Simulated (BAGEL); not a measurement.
# UHF/cc-pVTZ (density fitting with qzvpp-jkfit) run of [NH3]+ (SMILES [NH3+])

Aim: the vertical ionisation energy of [NH3]+ at UHF/cc-pVTZ (density fitting with qzvpp-jkfit), from 2 runs. 

Program for the calculation: BAGEL 1.2.2.

2 further runs of the same task are left out: 2 set aside as unsound or not needed.

### 1 The structure to begin with

[NH3]+ has 4 atoms, charge +1, and is taken as a doublet. As SMILES, `[NH3+]`. The coordinates come from a GFN2-xTB relaxation.

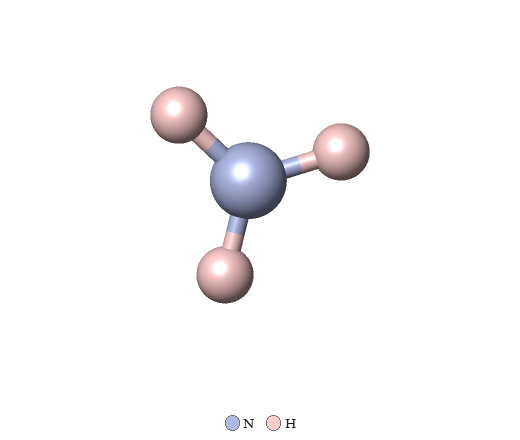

Viewed from a chosen angle; nitrogen light blue, hydrogen pink.

### 2 The energy at UHF/cc-pVTZ (density fitting with qzvpp-jkfit)

Contents of hf.json:

```json
{ "bagel": [

{
  "title": "molecule",
  "basis": "cc-pvtz.json",
  "df_basis": "qzvpp-jkfit",
  "angstrom": true,
  "geometry": [
    { "atom": "N", "xyz": [    0.000140,   -0.000820,   -0.000330 ] },
    { "atom": "H", "xyz": [    0.510700,   -0.238750,    0.859300 ] },
    { "atom": "H", "xyz": [   -0.995460,   -0.239520,   -0.089810 ] },
    { "atom": "H", "xyz": [    0.484620,    0.479080,   -0.769160 ] }
  ]
},
{
  "title": "uhf",
  "charge": 1,
  "nopen": 1
},
{
  "title": "print",
  "file": "orbitals.molden",
  "orbitals": true
}

]}
```

The basis set cc-pVTZ is read from a file made from the Basis Set Exchange's data (not shown).

Run with:

```bash
$ BAGEL_NUM_THREADS=1 BAGEL hf.json > hf.out
```

Output:

```text
* using 1 threads per process

  ===============================================================
  ===============================================================

  *** Geometry ***

  { "atom" : "N", "xyz" : [      0.000265,     -0.001550,     -0.000624 ] },
  { "atom" : "H", "xyz" : [      0.965083,     -0.451172,      1.623842 ] },
  { "atom" : "H", "xyz" : [     -1.881147,     -0.452627,     -0.169716 ] },
  { "atom" : "H", "xyz" : [      0.915799,      0.905330,     -1.453502 ] },

  Number of auxiliary basis functions:      131

  Since a DF basis is specified, we compute 2- and 3-index integrals:
    o Being stored without compression. Storage requirement is 0.005 GB

  Number of basis functions:       72
  Number of electrons      :       10

    * METHOD: MOLECULE                             0.02

  *** Open-shell HF ***

  === Nuclear Repulsion ===
    11.7049204604

      * DIIS with orbital gradients will be used.

  === UHF iteration (cc-pvtz.json) ===
      0        -55.85702048          0.02692340           0.00
      1        -55.89806149          0.00842080           0.01
      2        -55.90203998          0.00329705           0.01
      3        -55.90265517          0.00093694           0.01
      4        -55.90286924          0.00016299           0.01
      5        -55.90291219          0.00004314           0.01
      6        -55.90292497          0.00000939           0.01
      7        -55.90292642          0.00000298           0.01
      8        -55.90292671          0.00000054           0.01
      9        -55.90292672          0.00000005           0.01
     10        -55.90292672          0.00000001           0.01
     11        -55.90292672          0.00000000           0.01
    * SCF iteration converged.

    * S^2 (UHF) is 0.7613

    * Permanent dipole moment:
           (    0.000260,    -0.001321,    -0.000565) a.u.

    * METHOD: UHF                                  0.10

    * METHOD: PRINT                                0.01

  ===============================================================
```

Run time: 0.49 s. Hardware: 1 thread of Intel Xeon 6975P-C (Granite Rapids), shared host; peak memory 0.078 GiB.

### 3 Singlet [NH3]2+, same level

Contents of input.json:

```json
{ "bagel" : [

{
  "title" : "molecule",
  "basis" : "cc-pvtz.json",
  "df_basis" : "qzvpp-jkfit",
  "angstrom" : true,
  "geometry" : [
    { "atom" : "N", "xyz" : [    0.000140,   -0.000820,   -0.000330 ] },
    { "atom" : "H", "xyz" : [    0.510700,   -0.238750,    0.859300 ] },
    { "atom" : "H", "xyz" : [   -0.995460,   -0.239520,   -0.089810 ] },
    { "atom" : "H", "xyz" : [    0.484620,    0.479080,   -0.769160 ] }
  ]
},
{ "title" : "hf", "charge" : 2 },
{ "title" : "print", "file" : "orbitals.molden", "orbitals" : true }

]}
```

The basis set cc-pVTZ is read from a file made from the Basis Set Exchange's data (not shown).

Run with:

```bash
$ BAGEL_NUM_THREADS=1 BAGEL input.json > input.out
```

Output:

```text
* using 1 threads per process

  ===============================================================
  ===============================================================

  *** Geometry ***

  { "atom" : "N", "xyz" : [      0.000265,     -0.001550,     -0.000624 ] },
  { "atom" : "H", "xyz" : [      0.965083,     -0.451172,      1.623842 ] },
  { "atom" : "H", "xyz" : [     -1.881147,     -0.452627,     -0.169716 ] },
  { "atom" : "H", "xyz" : [      0.915799,      0.905330,     -1.453502 ] },

  Number of auxiliary basis functions:      131

  Since a DF basis is specified, we compute 2- and 3-index integrals:
    o Being stored without compression. Storage requirement is 0.005 GB

  Number of basis functions:       72
  Number of electrons      :       10

    * METHOD: MOLECULE                             0.02

  *** RHF ***

  === Nuclear Repulsion ===
    11.7049204604

      * DIIS with orbital gradients will be used.

  === RHF iteration (cc-pvtz.json) ===
      0        -54.99653619          0.02257769           0.00
      1        -55.06094415          0.00392733           0.00
      2        -55.06419947          0.00113928           0.00
      3        -55.06439342          0.00015443           0.00
      4        -55.06439611          0.00001359           0.00
      5        -55.06439614          0.00000208           0.00
      6        -55.06439614          0.00000009           0.00
      7        -55.06439614          0.00000001           0.00
    * SCF iteration converged.

    * Permanent dipole moment:
           (    0.000133,    -0.000970,    -0.000414) a.u.

    * METHOD: HF                                   0.04

    * METHOD: PRINT                                0.01

  ===============================================================
```

Wall time 0.4 s (1 thread of Intel Xeon 6975P-C (Granite Rapids), shared host); peak memory 0.078 GiB.

### 4 Results

Level: UHF/cc-pVTZ (density fitting with qzvpp-jkfit).

| quantity | value |
| --- | --- |
| doublet [NH3]+: total energy | -55.90293 Eh |
| doublet [NH3]+: ⟨S²⟩ | 0.761 |
| singlet [NH3]2+: total energy | -55.06440 Eh |
| singlet [NH3]2+: HOMO energy | -41.37 eV |
| singlet [NH3]2+: LUMO energy | -20.91 eV |
| singlet [NH3]2+: HOMO–LUMO gap | 20.46 eV |
| vertical ionisation energy (to the singlet dication) | 22.818 eV |

**Reading.** The vertical ionisation energy comes to 22.82 eV (2202 kJ/mol). Only the singlet of the ionised species was computed; a triplet could lie lower.
